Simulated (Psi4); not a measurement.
## C4H4Si: polarizability calculation

The run: polarizability calculation of C4H4Si, SMILES C#C[SiH2]C#C. Method and program: B3LYP/6-31G*, RKS (Psi4 1.11).

The geometry comes from this level: PBE0-D4/def2-TZVP.

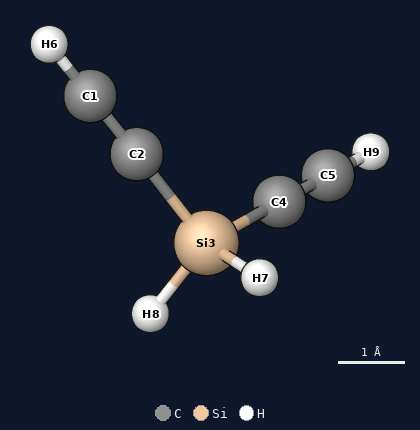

*The structure as given in the input (ball-and-stick view, seen at a tilt; atoms are numbered from 1 in the order of the input).*

Key numbers

| quantity | value |
| --- | --- |
| outcome | converged |
| total energy | −444.189889 hartree |
| basis functions | 82 |
| HOMO | −7.66 eV |
| LUMO | −0.14 eV |
| dipole moment | 0.67 D |
| hardware | 1 thread of AMD EPYC (Zen 5), 16 GiB of memory available, shared host |
| wall time | 2.9 min |
| peak memory | 1.3 GiB |

Input file (run.py)
```python
import psi4

psi4.set_memory(1600000000)
psi4.set_num_threads(1)
psi4.core.set_output_file('run.log', False)

m = psi4.geometry("""
0 1
C      1.986100    -0.068000     1.693000
C      1.245000    -0.318200     0.775800
Si     0.139500    -0.713800    -0.616400
C     -1.252900     0.459600    -0.648400
C     -2.180600     1.228700    -0.681700
H      2.639600     0.155600     2.505100
H      0.896100    -0.611400    -1.885800
H     -0.384600    -2.089300    -0.450100
H     -2.999800     1.910300    -0.708600
units angstrom
symmetry c1
""")

options = {'puream': True, 'scf_type': 'pk', 'dft_radial_points': 250, 'dft_spherical_points': 1202}
psi4.set_options(options)

e_tot, wfn = psi4.properties("b3lyp/6-31G*", properties=['dipole_polarizabilities'], molecule=m, return_wfn=True)
print(f'total energy {e_tot:.8f} hartree = {e_tot * 27.211386:.5f} eV')
```

Launched with:
```bash
python run.py
```

Log
```
=> Loading Basis Set <=

    Name: 6-31G*
    Role: ORBITAL
    Keyword: BASIS

         ---------------------------------------------------------
                                   SCF
                              RKS Reference
                        1 Threads,   1525 MiB Core
         ---------------------------------------------------------

  ==> Geometry <==

    Molecular point group: c1
    Full point group: C1

    Geometry (in Angstrom), charge = 0, multiplicity = 1:

       Center              X                  Y                   Z               Mass
    ------------   -----------------  -----------------  -----------------  -----------------
         C            1.965771275733    -0.005700187859     1.744547178463    12.000000000000
         C            1.224671275733    -0.255900187859     0.827347178463    12.000000000000
         SI           0.119171275733    -0.651500187859    -0.564852821537    27.976926534650
         C           -1.273228724267     0.521899812141    -0.596852821537    12.000000000000
         C           -2.200928724267     1.290999812141    -0.630152821537    12.000000000000
         H            2.619271275733     0.217899812141     2.556647178463     1.007825032230
         H            0.875771275733    -0.549100187859    -1.834252821537     1.007825032230
         H           -0.404928724267    -2.027000187859    -0.398552821537     1.007825032230
         H           -3.020128724267     1.972599812141    -0.657052821537     1.007825032230

  Running in c1 symmetry.

  Rotational constants: A =      0.31866  B =      0.07424  C =      0.06151 [cm^-1]
  Rotational constants: A =   9553.10724  B =   2225.58812  C =   1844.13263 [MHz]
  Nuclear repulsion =  162.997568696193724

  Charge       = 0
  Multiplicity = 1
  Electrons    = 42
  Nalpha       = 21
  Nbeta        = 21

  ==> Algorithm <==

  SCF Algorithm Type is PK.
  DIIS enabled.
  MOM disabled.
  Fractional occupation disabled.
  Guess Type is SAD.
  Energy threshold   = 1.00e-06
  Density threshold  = 1.00e-06
  Integral threshold = 1.00e-12

  ==> Primary Basis <==

  Basis Set: 6-31G*
    Blend: 6-31G*
    Number of shells: 40
    Number of basis functions: 82
    Number of Cartesian functions: 87
    Spherical Harmonics?: true
    Max angular momentum: 2

  ==> DFT Potential <==

   => LibXC <=

    Version 7.1.2

   => Composite Functional: B3LYP <=

    B3LYP Hyb-GGA Exchange-Correlation Functional

    Deriv               =              1
    GGA                 =           TRUE
    Meta                =          FALSE

    Exchange Hybrid     =           TRUE
    MP2 Hybrid          =          FALSE

   => Exchange Functionals <=

    0.0800   Slater exchange
    0.7200         Becke 88

   => Exact (HF) Exchange <=

    0.2000               HF

   => Correlation Functionals <=

    0.1900   Vosko, Wilk & Nusair (VWN5_RPA)
    0.8100   Lee, Yang & Parr

   => LibXC Density Thresholds  <==

    XC_HYB_GGA_XC_B3LYP:  1.00E-15

   => Molecular Quadrature <=

    Radial Scheme          =       TREUTLER
    Pruning Scheme         =           NONE
    Nuclear Scheme         =       TREUTLER

    Blocking Scheme        =         OCTREE
    BS radius alpha        =              1
    Pruning alpha          =              1
    Radial Points          =            250
    Spherical Points       =           1202
    Total Points           =        2551140
    Total Blocks           =          16346
    Max Points             =            256
    Max Functions          =             79
    Weights Tolerance      =       1.00E-15

  ==> Integral Setup <==

  Using in-core PK algorithm.
   Calculation information:
      Number of atoms:                   9
      Number of AO shells:              40
      Number of primitives:            103
      Number of atomic orbitals:        87
      Number of basis functions:        82

      Integral cutoff                 1.00e-12
      Number of threads:                 1

  Performing in-core PK
  Using 11583812 doubles for integral storage.
  We computed 278672 shell quartets total.
  Whereas there are 336610 unique shell quartets.

  ==> DiskJK: Disk-Based J/K Matrices <==

    J tasked:                  Yes
    K tasked:                  Yes
    wK tasked:                  No
    Memory [MiB]:              344
    Schwarz Cutoff:          1E-12

  Cached 16.7% of DFT collocation blocks in 0.718 [GiB].

  Minimum eigenvalue in the overlap matrix is 8.0631062057E-04.
  Reciprocal condition number of the overlap matrix is 1.9252065908E-04.
    Using symmetric orthogonalization.

  ==> Pre-Iterations <==

  SCF Guess: Superposition of Atomic Densities via on-the-fly atomic UHF (no occupation information).

   -------------------------
    Irrep   Nso     Nmo
   -------------------------
     A         82      82
   -------------------------
    Total      82      82
   -------------------------

  ==> Iterations <==

                        Total Energy        Delta E     RMS |[F,P]|

   @RKS iter SAD:  -443.28000673476492   -4.43280e+02   0.00000e+00
   @RKS iter   1:  -443.89168024133744   -6.11674e-01   8.51677e-03 ADIIS/DIIS
   @RKS iter   2:  -443.80513497232852    8.65453e-02   9.70321e-03 ADIIS/DIIS
   @RKS iter   3:  -444.13775608875738   -3.32621e-01   3.79679e-03 ADIIS/DIIS
   @RKS iter   4:  -444.18775727277398   -5.00012e-02   7.52720e-04 ADIIS/DIIS
   @RKS iter   5:  -444.18984516461370   -2.08789e-03   9.44955e-05 DIIS
   @RKS iter   6:  -444.18988720368429   -4.20391e-05   1.87404e-05 DIIS
   @RKS iter   7:  -444.18988868109159   -1.47741e-06   2.34270e-06 DIIS
   @RKS iter   8:  -444.18988869893241   -1.78408e-08   9.99709e-07 DIIS
  Energy and wave function converged.

  ==> Post-Iterations <==

   Electrons on quadrature grid:
      Ntotal   =   42.0000000276 ; deviation = 2.759e-08

    Orbital Energies [Eh]
    ---------------------

    Doubly Occupied:

       1A    -66.142098     2A    -10.192404     3A    -10.192400
       4A    -10.172284     5A    -10.172253     6A     -5.300657
       7A     -3.659197     8A     -3.658687     9A     -3.658137
      10A     -0.751562    11A     -0.744142    12A     -0.600301
      13A     -0.547821    14A     -0.522419    15A     -0.423478
      16A     -0.393025    17A     -0.372035    18A     -0.293573
      19A     -0.288459    20A     -0.282446    21A     -0.281631

    Virtual:

      22A     -0.005280    23A     -0.003292    24A      0.014094
      25A      0.039248    26A      0.097390    27A      0.114383
      28A      0.115176    29A      0.128221    30A      0.135088
      31A      0.181180    32A      0.190204    33A      0.240750
      34A      0.273249    35A      0.284457    36A      0.456410
      37A      0.468778    38A      0.513398    39A      0.522664
      40A      0.564658    41A      0.571466    42A      0.599682
      43A      0.600271    44A      0.673824    45A      0.682596
      46A      0.689452    47A      0.757092    48A      0.766622
      49A      0.769293    50A      0.771208    51A      0.805207
      52A      0.816415    53A      0.930983    54A      0.984135
      55A      0.993252    56A      1.074284    57A      1.082994
      58A      1.146234    59A      1.247157    60A      1.271170
      61A      1.501432    62A      1.526599    63A      1.527113
      64A      1.539835    65A      1.544066    66A      1.567554
      67A      1.568399    68A      1.570352    69A      1.576173
      70A      1.619345    71A      1.937267    72A      1.941522
      73A      1.944722    74A      1.944818    75A      2.466894
      76A      2.485056    77A      2.495886    78A      2.518238
      79A      2.520176    80A      2.562752    81A      3.147846
      82A      3.215470

    Final Occupation by Irrep:
              A
    DOCC [    21 ]
    NA   [    21 ]
    NB   [    21 ]

  @RKS Final Energy:  -444.18988869893241

   => Energetics <=

    Nuclear Repulsion Energy =            162.9975686961937242
    One-Electron Energy =                -931.6008714052632058
    Two-Electron Energy =                 359.9783383173930247
    DFT Exchange-Correlation Energy =     -35.5649243072559571
    Empirical Dispersion Energy =           0.0000000000000000
    VV10 Nonlocal Energy =                  0.0000000000000000
    Total Energy =                       -444.1898886989324069

Computation Completed

Properties will be evaluated at   0.000000,   0.000000,   0.000000 [a0]

Properties computed using the B3LYP density matrix

 Multipole Moments:

 ------------------------------------------------------------------------------------
     Multipole            Electronic (a.u.)      Nuclear  (a.u.)        Total (a.u.)
 ------------------------------------------------------------------------------------

 L = 1.  Multiply by 2.5417464519 to convert [e a0] to [Debye]
 Dipole X            :         -0.1046473            0.0682070           -0.0364403
 Dipole Y            :          0.5744159           -0.3756925            0.1987234
 Dipole Z            :          0.4967850           -0.3246899            0.1720950
 Magnitude           :                                                    0.2653970

 ------------------------------------------------------------------------------------

         ---------------------------------------------------------
                       CPSCF Linear Response Solver
         ---------------------------------------------------------

   ==> Requested Responses <==

    Dipole polarizabilities

   ==> Coupled-Perturbed RKS Solver <==

    Maxiter             =         100
    Convergence         =   1.000E-06
    Number of equations =           3
   -----------------------------------------------------
     Iter   Residual RMS      Max RMS  Remain  Time [s]
   -----------------------------------------------------
    Guess      2.924e+00    2.981e+00       3        11
        1      1.543e+00    1.579e+00       3        21
        2      3.940e-01    4.130e-01       3        32
        3      1.454e-01    1.746e-01       3        42
        4      4.809e-02    5.141e-02       3        52
        5      1.191e-02    1.316e-02       3        62
        6      1.942e-03    2.096e-03       3        73
        7      3.972e-04    4.238e-04       3        83
        8      9.581e-05    1.107e-04       3        94
        9      3.033e-05    3.189e-05       3       104
       10      6.406e-06    6.640e-06       3       114
       11      1.051e-06    1.165e-06       2       124
       12      4.319e-07    1.794e-07       0       132
   -----------------------------------------------------

    Solver has converged.

   ==> Response Properties <==

    => Dipole polarizabilities <=

              X          Y          Z
    ----- ---------- ---------- ----------
      X     65.06643  -11.47122   16.11365
      Y    -11.47122   46.60323    3.10117
      Z     16.11366    3.10117   51.21527

	total time  =        171 seconds =       2.85 minutes
```

Standard output
```
total energy -444.18988870 hartree = -12087.02252 eV
```

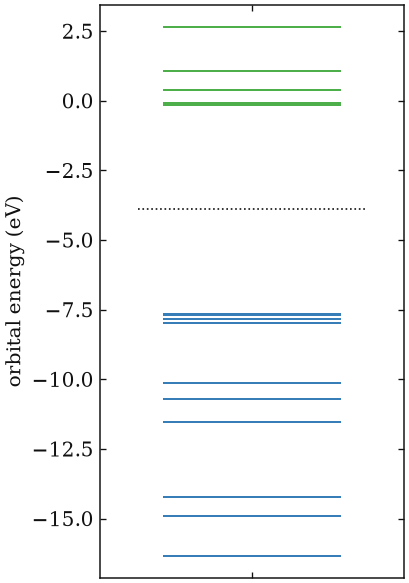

*Orbital energies near the frontier; the dotted line parts filled from empty levels, and levels within 0.02 eV of each other stand side by side.*

Highest filled −7.66 eV, lowest empty −0.14 eV, 7.52 eV apart.
